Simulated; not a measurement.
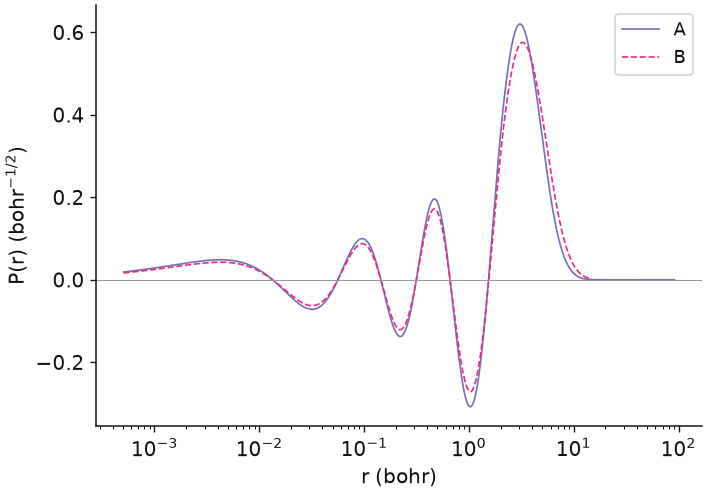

A free Es atom was computed in two configurations: [Rn] 5f11 6d1 7s1 (high spin); [Rn] 5f11 7s1 7f1 (high spin). Theory: scalar-relativistic Kohn-Sham, SCAN, spin-polarised, spherical densities, finite nucleus (computed with the in-house radial solver).

The plot shows P(r) = r R(r) of the 7s up orbital in both runs (large components where relativistic).

Q: Assign A and B.

Answer: A is [Rn] 5f11 7s1 7f1 (high spin) (⟨r⟩ = 3.48 bohr, eigenvalue −8.86 eV); B is [Rn] 5f11 6d1 7s1 (high spin) (⟨r⟩ = 3.83 bohr, eigenvalue −4.68 eV). The orbital is smaller where the other electrons screen the nucleus less.

Of two timed runs behind this, the shorter took 0.21 s of wall time and the longer 1.1 s, on one thread (processor not recorded).
